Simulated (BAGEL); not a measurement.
**C2HBBr (SMILES [C]#CBBr): ROHF/def2-SVPD (density fitting with qzvpp-jkfit)**

What is the vertical doublet–quartet gap of C2HBBr at ROHF/def2-SVPD (density fitting with qzvpp-jkfit)? 

The results are computed with BAGEL 1.2.2.

3 further runs of the same task are left out: 3 that didn't finish.

### Step 1. The structure to begin with

The species is C2HBBr (5 atoms), meant as a doublet with charge 0. SMILES: `[C]#CBBr`. The coordinates come from a GFN2-xTB relaxation.

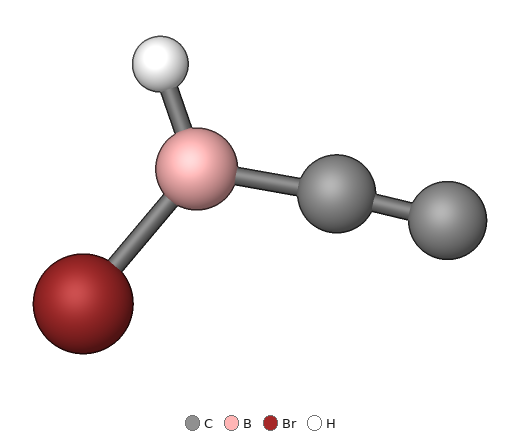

The structure, seen from a chosen angle (carbon grey, boron pink, bromine red, hydrogen white).

### Step 2. The energy at ROHF/def2-SVPD (density fitting with qzvpp-jkfit)

input.json reads:

```json
{ "bagel": [

{
  "title": "molecule",
  "basis": "def2-svpd.json",
  "df_basis": "qzvpp-jkfit",
  "angstrom": true,
  "geometry": [
    { "atom": "C", "xyz": [    0.659260,   -1.498860,    1.417830 ] },
    { "atom": "C", "xyz": [    0.389300,   -0.624030,    0.632740 ] },
    { "atom": "B", "xyz": [   -0.029720,    0.431600,   -0.350490 ] },
    { "atom": "Br", "xyz": [   -1.768280,    0.459670,   -1.000140 ] },
    { "atom": "H", "xyz": [    0.749440,    1.231620,   -0.699940 ] }
  ]
},
{
  "title": "rohf",
  "nopen": 1
},
{
  "title": "print",
  "file": "orbitals.molden",
  "orbitals": true
}

]}
```

The basis set def2-SVPD is read from a file made from the Basis Set Exchange's data (not shown).

Launch:

```console
$ BAGEL_NUM_THREADS=1 BAGEL input.json > input.out
```

Log:

```text
* using 1 threads per process

  ===============================================================
  ===============================================================

  *** Geometry ***

  { "atom" : "C", "xyz" : [      1.245821,     -2.832435,      2.679310 ] },
  { "atom" : "C", "xyz" : [      0.735670,     -1.179246,      1.195705 ] },
  { "atom" : "B", "xyz" : [     -0.056163,      0.815606,     -0.662330 ] },
  { "atom" : "Br", "xyz" : [     -3.341565,      0.868650,     -1.889991 ] },
  { "atom" : "H", "xyz" : [      1.416236,      2.327424,     -1.322695 ] },

  Number of auxiliary basis functions:      509

  Since a DF basis is specified, we compute 2- and 3-index integrals:
    o Being stored without compression. Storage requirement is 0.048 GB

  Number of basis functions:      109
  Number of electrons      :       53

    * METHOD: MOLECULE                             0.25

  *** Open-shell HF ***

  === Nuclear Repulsion ===
   159.9423297620

      * DIIS with orbital gradients will be used.

  === ROHF iteration (def2-svpd.json) ===
      0      -2672.76727126          0.01792073           0.17
      1      -2672.85674409          0.01085451           0.18
      2      -2672.88113356          0.00848234           0.22
      3      -2672.89511788          0.00241445           0.18
      4      -2672.89881323          0.00108132           0.17
      5      -2672.89965132          0.00046848           0.17
      6      -2672.89984311          0.00022058           0.17
      7      -2672.89991234          0.00016149           0.22
      8      -2672.89996302          0.00014401           0.18
      9      -2672.90004492          0.00011000           0.17
     10      -2672.90011015          0.00006965           0.17
     11      -2672.90013575          0.00003655           0.17
     12      -2672.90013915          0.00002108           0.17
     13      -2672.90013930          0.00001362           0.22
     14      -2672.90014093          0.00000258           0.18
     15      -2672.90014103          0.00000112           0.18
     16      -2672.90014112          0.00000068           0.18
     17      -2672.90014114          0.00000034           0.18
     18      -2672.90014115          0.00000019           0.22
     19      -2672.90014115          0.00000010           0.18
     20      -2672.90014115          0.00000006           0.18
     21      -2672.90014114          0.00000004           0.17
     22      -2672.90014114          0.00000003           0.18
     23      -2672.90014114          0.00000002           0.17
     24      -2672.90014114          0.00000001           0.22
     25      -2672.90014114          0.00000001           0.18
    * SCF iteration converged.

    * S^2 (ROHF) is 0.7500

    * Permanent dipole moment:
           (   -0.266856,     0.051622,    -0.136699) a.u.

    * METHOD: ROHF                                 5.02

    * METHOD: PRINT                                0.01

  ===============================================================
```

Run time: 5.7 s. Hardware: 1 thread of Intel Xeon 6975P-C (Granite Rapids), shared host; peak memory 0.16 GiB.

### Step 3. The quartet at the same level

input.json, as its differences from that of step 2:

```diff
@@ -6,3 +6,3 @@
   "df_basis": "qzvpp-jkfit",
-  "angstrom": true,
+  "angstrom": "true",
   "geometry": [
@@ -17,3 +17,3 @@
   "title": "rohf",
-  "nopen": 1
+  "nopen": 3
 },
@@ -22,3 +22,3 @@
   "file": "orbitals.molden",
-  "orbitals": true
+  "orbitals": "true"
 }
```

The basis set def2-SVPD is read from a file made from the Basis Set Exchange's data (not shown).

Launch:

```console
$ BAGEL_NUM_THREADS=1 BAGEL input.json > input.out
```

Log:

```text
* using 1 threads per process

  ===============================================================
  ===============================================================

  *** Geometry ***

  { "atom" : "C", "xyz" : [      1.245821,     -2.832435,      2.679310 ] },
  { "atom" : "C", "xyz" : [      0.735670,     -1.179246,      1.195705 ] },
  { "atom" : "B", "xyz" : [     -0.056163,      0.815606,     -0.662330 ] },
  { "atom" : "Br", "xyz" : [     -3.341565,      0.868650,     -1.889991 ] },
  { "atom" : "H", "xyz" : [      1.416236,      2.327424,     -1.322695 ] },

  Number of auxiliary basis functions:      509

  Since a DF basis is specified, we compute 2- and 3-index integrals:
    o Being stored without compression. Storage requirement is 0.048 GB

  Number of basis functions:      109
  Number of electrons      :       53

    * METHOD: MOLECULE                             0.22

  *** Open-shell HF ***

  === Nuclear Repulsion ===
   159.9423297620

      * DIIS with orbital gradients will be used.

  === ROHF iteration (def2-svpd.json) ===
      0      -2672.62846460          0.01701086           0.18
      1      -2672.70684884          0.01105172           0.18
      2      -2672.74156350          0.00825301           0.19
      3      -2672.76314027          0.00303216           0.17
      4      -2672.77389839          0.00189013           0.18
      5      -2672.77582563          0.00102582           0.18
      6      -2672.77690961          0.00063828           0.17
      7      -2672.77765177          0.00049520           0.18
      8      -2672.77808311          0.00029262           0.17
      9      -2672.77831376          0.00014419           0.18
     10      -2672.77859296          0.00006767           0.17
     11      -2672.77874756          0.00003607           0.18
     12      -2672.77878442          0.00001225           0.18
     13      -2672.77879948          0.00000487           0.17
     14      -2672.77880124          0.00000276           0.18
     15      -2672.77880553          0.00000148           0.24
[... 27 lines of this table left out ...]
     43      -2672.77880603          0.00000001           0.18
     44      -2672.77880603          0.00000001           0.17
     45      -2672.77880603          0.00000001           0.17
     46      -2672.77880603          0.00000001           0.17
     47      -2672.77880603          0.00000001           0.17
     48      -2672.77880603          0.00000001           0.18
     49      -2672.77880603          0.00000002           0.18
     50      -2672.77880603          0.00000001           0.17
    * SCF iteration converged.

    * S^2 (ROHF) is 3.7500

    * Permanent dipole moment:
           (   -0.675920,     0.638091,    -0.745873) a.u.

    * METHOD: ROHF                                 9.36

    * METHOD: PRINT                                0.01

  ===============================================================
```

It took 9.9 s on 1 thread of Intel Xeon 6975P-C (Granite Rapids), shared host; peak memory 0.16 GiB.

### Step 4. Summary of results

Level: ROHF/def2-SVPD (density fitting with qzvpp-jkfit).

| quantity | value |
| --- | --- |
| doublet: total energy | -2672.90014 Eh |
| doublet: dipole moment | 0.77 D |
| doublet: ⟨S²⟩ | 0.750 |
| quartet: total energy | -2672.77881 Eh |
| quartet: dipole moment | 3.03 D |
| quartet: ⟨S²⟩ | 3.750 |
| vertical energy of the quartet above the doublet | 3.302 eV |

In words: At this shape the quartet lies 3.30 eV (319 kJ/mol) above the doublet.
